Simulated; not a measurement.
A series of calculations on BH3O and related structures

**1. Relaxation**

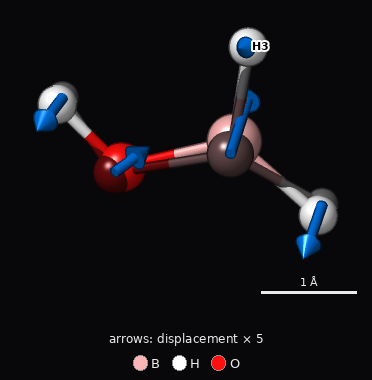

A relaxation of BH$_{3}$O. The starting structure is drawn faded, the final one solid; blue arrows show the displacements, 5 times their true length. The two geometries are superimposed by the best rigid fit.

The picture is a ball-and-stick view, seen at a tilt.

It is one of the separated products of a reaction.

The calculation used RKS PBE0-D4/def2-TZVP.

Input
```yaml
crystal:
  periodic: [false, false, false]
  atoms:
    - {symbol: B, position_ang: [-0.338301, -0.628466, -0.075363]}
    - {symbol: H, position_ang: [-1.475751, -0.569407, -0.507853]}
    - {symbol: H, position_ang: [-0.248677, -1.196922, 1.000541]}
    - {symbol: O, position_ang: [0.640073, -0.981987, -1.063220]}
    - {symbol: H, position_ang: [1.306325, -1.565152, -0.703551]}
basis:
  gaussian: {orbitals: def2-TZVP}
hamiltonian: {xc: pbe0, dispersion: d4}
relax: {f_tol: 0.005, max_steps: 200}
```

Command:
```bash
dft run in.yaml --threads 2 --pin off --events-out ev --progress --plain --max-ram 4352MiB
```

### Describe the change and its energy.

Over 7 geometry steps the energy falls by 16.8 kcal/mol. The largest force component goes from 3.9 to 0.00084 eV/Å. The atom that moves furthest after the best rigid fit is B1 (0.26 Å). By element the largest moves are B 0.26 Å, H 0.17 Å, O 0.11 Å. Some distances before and after: B1–O4 1.435 → 1.348 Å, B1–H2 1.218 → 1.196 Å, O4–H5 0.956 → 0.961 Å. Among the angles between lasting bonds that change: H2–B1–H3 113.8° → 122.6°, H3–B1–O4 116.3° → 120.6°, H2–B1–O4 113.8° → 116.8°.

**2. Relaxation**

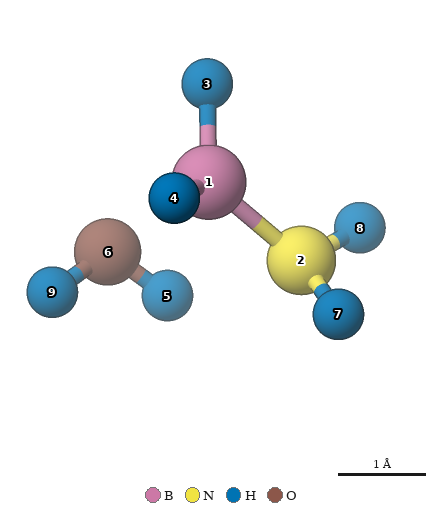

Starting structure of BNH6O (started from a transition state, displaced along its imaginary mode). Style: ball-and-stick. Shown at a tilt.

The calculation used RKS PBE0-D4/def2-TZVP.

The input:
```yaml
crystal:
  periodic: [false, false, false]
  atoms:
    - {symbol: B, position_ang: [-0.462048, -0.466057, 0.258162]}
    - {symbol: N, position_ang: [-0.110683, 0.966355, 0.461570]}
    - {symbol: H, position_ang: [-1.573234, -0.739337, -0.123071]}
    - {symbol: H, position_ang: [0.069003, -1.269725, 0.998389]}
    - {symbol: H, position_ang: [0.693770, 0.273380, -0.902490]}
    - {symbol: O, position_ang: [0.504294, -0.526322, -1.186467]}
    - {symbol: H, position_ang: [0.434342, 1.214387, 1.266441]}
    - {symbol: H, position_ang: [-0.823115, 1.653252, 0.280070]}
    - {symbol: H, position_ang: [1.267771, -1.105834, -1.052504]}
basis:
  gaussian: {orbitals: def2-TZVP}
hamiltonian: {xc: pbe0, dispersion: d4}
relax: {f_tol: 0.005, max_steps: 200}
```

Launched with:
```bash
dft run in.yaml --threads 2 --pin off --events-out ev --progress --plain --max-ram 4352MiB
```

Where does the relaxation end?

The largest move after the best rigid fit is that of H3, 1.78 Å. Largest moves by element: H 1.78 Å, O 1.42 Å, B 0.94 Å, N 0.49 Å. Some distances before and after: B1–O6 1.739 → 3.703 Å, B1–N2 1.489 → 1.382 Å, H5–O6 0.870 → 0.961 Å, N2–H7 1.003 → 1.012 Å. Bond angles that change, for instance: H3–B1–H4 116.5° → 121.3°, H5–O6–H9 109.5° → 105.0°, B1–N2–H7 118.4° → 122.5°. Over 67 accepted moves (84 points after the start) the energy falls by 20.8 kcal/mol. The largest force component goes from 7.9 to 0.0033 eV/Å. The line search rejected the trial steps at points 8, 10, 17, 19, 23, 27, 30, 37 and more of the run, counted from 0. The forces were under the threshold at step 42 (counted from 0), but the run went on from there.

Final geometry:

```xyz
9

B    -1.2223   -0.4276    0.8095
N    -0.5386    0.7442    0.5485
H    -2.1872   -0.4107    1.5200
H    -0.8304   -1.4485    0.3135
H     1.3139   -0.3603   -1.9961
O     1.7818    0.0949   -1.2911
H     0.2803    0.7756   -0.0454
H    -0.8124    1.6333    0.9311
H     2.2149   -0.6008   -0.7897
```

After the run, drawn alike:

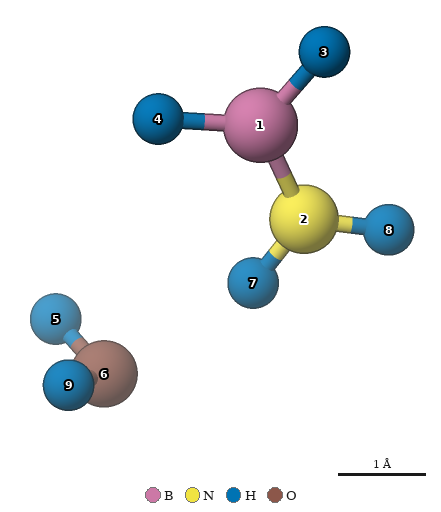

**3. Reaction**

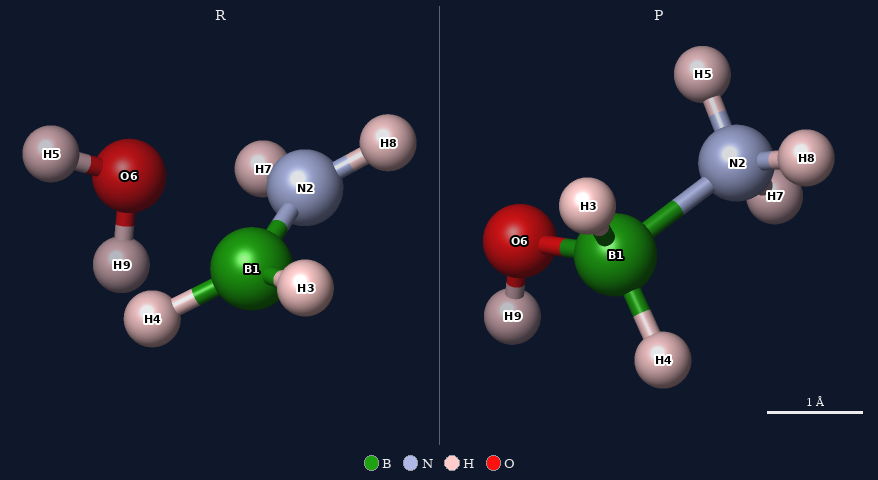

Reactant (R) and product (P) of one elementary step of BNH₆O. Style: ball-and-stick. Shown from a free direction.

Stationary points at PBE0-D4/def2-TZVP, single-point energies with B2PLYP, B3LYP-D4, SPW92 (LDA), BLYP-D4, CCSD(T)/CBS, r2SCAN-D4 (def2-TZVPP where no basis is named). The energies are electronic, without zero-point or thermal terms, and both ends are the minima reached downhill from the saddle, with any fragments still in contact. CCSD(T)/CBS stands for a frozen-core estimate: MP2 correlation extrapolated from def2-TZVPP and def2-QZVPP, CCSD(T) minus MP2 from the smaller set.

R:
```xyz
9

B    -1.2326   -0.4382    0.7880
N    -0.5422    0.7359    0.5562
H    -2.2052   -0.4310    1.4880
H    -0.8385   -1.4511    0.2776
H     1.3347   -0.3281   -1.9879
O     1.7963    0.1124   -1.2695
H     0.2833    0.7753   -0.0280
H    -0.8173    1.6187    0.9520
H     2.2216   -0.5939   -0.7763
```

P:
```xyz
9

B    -0.3073   -0.6470   -0.0452
N    -0.0657    0.9871    0.2590
H    -1.4566   -0.6606   -0.4494
H    -0.1622   -1.1722    1.0465
H    -0.1134    1.4834   -0.6257
O     0.6634   -0.9850   -1.0460
H     0.8499    1.1561    0.6636
H    -0.7753    1.3592    0.8820
H     1.3673   -1.5208   -0.6846
```

What is the transition state like, and how high is the barrier?

Answer. Counted by bonded pieces, R holds BH₄N + H₂O and P holds BH₆NO. From R over the saddle to P, bonds form: B1–O6 (3.70 → 1.62 → 1.43 Å), N2–H5 (3.34 → 1.37 → 1.02 Å). A bond breaks: H5–O6 (0.96 → 1.17 → 2.62 Å). Bonds that stay but change much: B1–N2 (1.38 → 1.56 → 1.68 Å). The saddle has one imaginary mode, 1185i cm⁻¹. With B2PLYP the barrier is 18.6 kcal/mol from R and 24.7 kcal/mol from P, and P lies 6.1 kcal/mol below R.

| level | barrier from R (kcal/mol) | barrier from P (kcal/mol) | P less R (kcal/mol) |
| --- | --- | --- | --- |
| B2PLYP | 18.6 | 24.7 | −6.1 |
| B3LYP-D4 | 18.6 | 24.4 | −5.7 |
| SPW92 (LDA) | 2.9 | 16.3 | −13.4 |
| BLYP-D4 | 17.9 | 22.6 | −4.7 |
| CCSD(T)/CBS | 18.0 | 25.2 | −7.2 |
| r2SCAN-D4 | 13.9 | 22.6 | −8.7 |

Against CCSD(T)/CBS, BLYP-D4 comes closest on the barrier from R (−0.1 kcal/mol) and SPW92 (LDA) misses most (−15.1 kcal/mol).

Saddle geometry:

```xyz
9

B    -0.4246   -0.5429    0.1799
N    -0.0624    0.9611    0.3888
H    -1.5714   -0.7380   -0.1192
H     0.0617   -1.2721    1.0090
H     0.6008    0.4769   -0.7026
O     0.4761   -0.5859   -1.1639
H     0.4626    1.2011    1.2168
H    -0.7988    1.6364    0.2440
H     1.2560   -1.1366   -1.0527
```

The saddle point in the same view, with dashed sticks for the bonds that form or break:

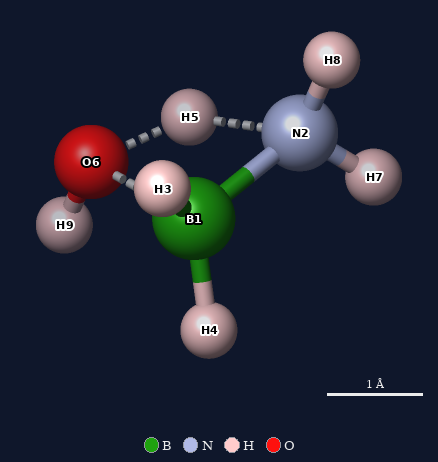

**4. Reaction**

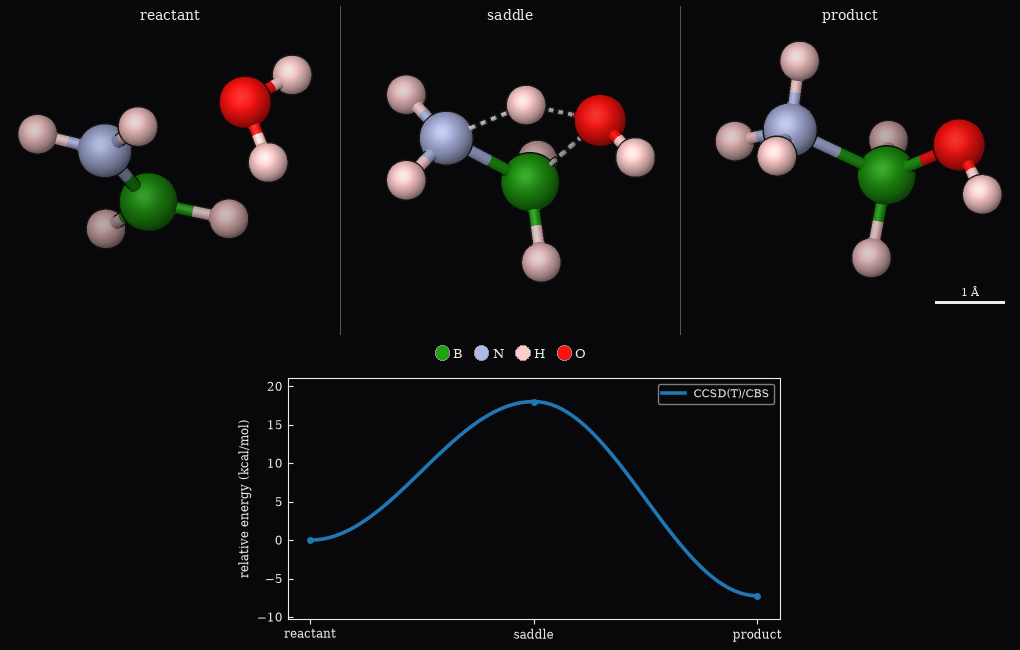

A reaction step of BNH6O, with its energy diagram. Style: ball-and-stick. Shown from a free direction. Dashed sticks mark bonds that form or break.

Stationary points at PBE0-D4/def2-TZVP, single-point energies with CCSD(T)/CBS (def2-TZVPP where no basis is named). The energies are electronic, without zero-point or thermal terms, and both ends are the minima reached downhill from the saddle, with any fragments still in contact. CCSD(T)/CBS stands for a frozen-core estimate: MP2 correlation extrapolated from def2-TZVPP and def2-QZVPP, CCSD(T) minus MP2 from the smaller set.

Question: Describe the step and its energetics.

Answer: Counted by bonded pieces, the reactant holds BH₄N + H₂O and the product holds BH₆NO. From the reactant over the saddle to the product, bonds form: B–O (3.70 → 1.62 → 1.43 Å), H–N (3.34 → 1.37 → 1.02 Å). A bond breaks: H–O (0.96 → 1.17 → 2.62 Å). Bonds that stay but change much: B–N (1.38 → 1.56 → 1.68 Å). The saddle has one imaginary mode, 1185i cm⁻¹. With CCSD(T)/CBS the barrier is 18.0 kcal/mol from the reactant and 25.2 kcal/mol from the product, and the product lies 7.2 kcal/mol below the reactant.

**5. Path**

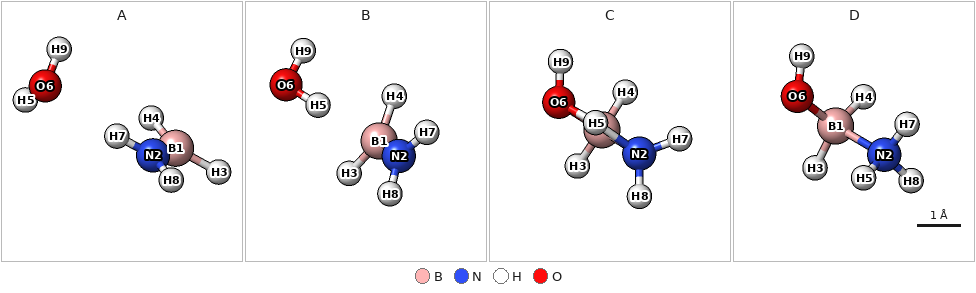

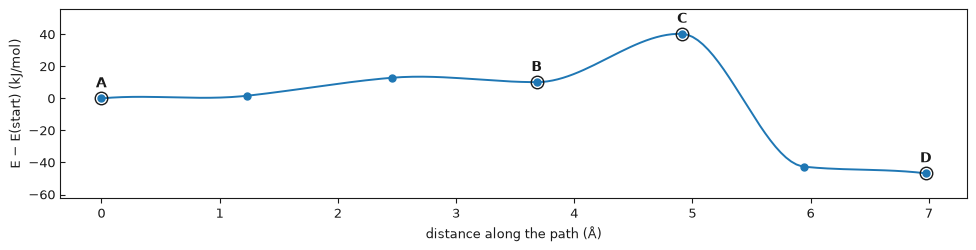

A search for the minimum-energy path of BNH$_{6}$O by the nudged elastic band. Images are numbered from 0 (start) to 6 (end). Frames A to D are images 0, 3, 4, 6. Style: ball-and-stick. Shown from a free direction.

Theory: RKS PBE0-D4/def2-SVP.

Input file:
```yaml
crystal:
  periodic: [false, false, false]
  atoms:
    - {symbol: B, position_ang: [-1.104663, -0.320525, 1.004593]}
    - {symbol: N, position_ang: [-0.530884, 0.809788, 0.455199]}
    - {symbol: H, position_ang: [-1.993588, -0.212376, 1.800943]}
    - {symbol: H, position_ang: [-0.695489, -1.398286, 0.668546]}
    - {symbol: H, position_ang: [1.131677, -0.676702, -2.025396]}
    - {symbol: O, position_ang: [1.635033, -0.072101, -1.473871]}
    - {symbol: H, position_ang: [0.221347, 0.764614, -0.220397]}
    - {symbol: H, position_ang: [-0.824972, 1.742019, 0.692184]}
    - {symbol: H, position_ang: [2.161640, -0.636331, -0.901700]}
basis:
  gaussian: {orbitals: def2-SVP}
hamiltonian: {xc: pbe0, dispersion: d4}
neb:
  images: 5
  climbing: true
  max_iterations: 40
  initial_path: idpp
  final_atoms:
    - {symbol: B, position_ang: [-0.338301, -0.628466, -0.075363]}
    - {symbol: N, position_ang: [-0.022553, 0.979870, 0.291689]}
    - {symbol: H, position_ang: [-1.475751, -0.569407, -0.507853]}
    - {symbol: H, position_ang: [-0.248677, -1.196922, 1.000541]}
    - {symbol: H, position_ang: [-0.021836, 1.507458, -0.576110]}
    - {symbol: O, position_ang: [0.640073, -0.981987, -1.063220]}
    - {symbol: H, position_ang: [0.889456, 1.087915, 0.724280]}
    - {symbol: H, position_ang: [-0.728636, 1.366790, 0.909687]}
    - {symbol: H, position_ang: [1.306325, -1.565152, -0.703551]}
```

Command:
```bash
dft run in.yaml --threads 2 --pin off --events-out ev --progress --plain --max-ram 4352MiB
```

Describe the mechanism and the energy profile.

The path has more than one stage, and so few images may leave a stage unresolved. Breaking: H5–O6 (0.96 → 1.16 at the top → 2.62 Å). Forming: B1–O6 (3.70 → 1.61 at the top → 1.43 Å), N2–H5 (3.34 → 1.37 at the top → 1.02 Å). The highest point, image 4, lies 40.3 kJ/mol above the start and 87.1 kJ/mol above the end; the end is at −46.8 kJ/mol relative to the start. The profile has 2 maxima (images 2, 4) with a dip at image 3 (+10.1 kJ/mol), so the process runs in steps. The band converged in 21 iterations. The largest component of the band force went from 5 to 0.039 eV/Å. The climbing image converged on the top of the path. The largest force component is 0.36 eV/Å at the start and 0.36 eV/Å at the end; unless such forces sit on atoms held in place, that end is no minimum, and the barrier measured from it can be far off.

Cost: 2.4 min on 2 threads of Arm Neoverse V2, with other jobs on the host.
